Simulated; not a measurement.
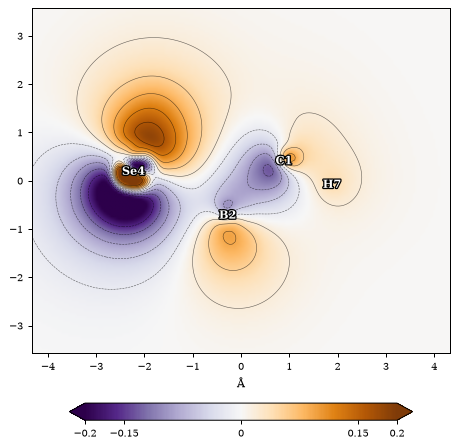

CH6BNaSe. One frontier orbital on the plane of atoms B2, C1 and H7 (values in Å⁻³ᐟ²; the overall sign is arbitrary).

Geometry: PBE0-D3(BJ)/def2-SVP.

All numbers below come from isolated molecule in a Gaussian basis; Kohn-Sham density functional theory, functional PBE0.

```yaml
atoms:
  - { symbol: C, position_ang: [-3.2621, 0.2980, -0.1851] }
  - { symbol: B, position_ang: [-3.0342, -0.7472, 1.0382] }
  - { symbol: Na, position_ang: [-0.7124, -0.7226, 0.0529] }
  - { symbol: Se, position_ang: [-1.6516, 0.0416, 2.4837] }
  - { symbol: H, position_ang: [-2.3796, 0.6463, -0.7703] }
  - { symbol: H, position_ang: [-3.7338, 1.2271, 0.1746] }
  - { symbol: H, position_ang: [-3.9532, -0.1395, -0.9263] }
  - { symbol: H, position_ang: [-2.4801, -1.8143, 0.6871] }
  - { symbol: H, position_ang: [-4.0670, -1.0206, 1.6203] }
  - { symbol: H, position_ang: [-1.8783, 1.4681, 2.1994] }
```

Which orbital is it: HOMO or LUMO?

The HOMO, at −6.05 eV. By Hirshfeld shares it lies mainly on Se4 (about 70 %), B2 (about 10 %), H9 (about 10 %) and Na3 (about 5 %); largely a lone pair of Se4.

Cost: the run behind this (10 atoms in its input) took 8.1 s of wall time on 2 threads of Arm Neoverse V2. Launch command: `dft run input.yaml --threads 2 --pin off --max-ram 4350MiB --events-out events.jsonl --progress --plain --runs-dir runs`. The host was shared with other jobs. The program was a development build.
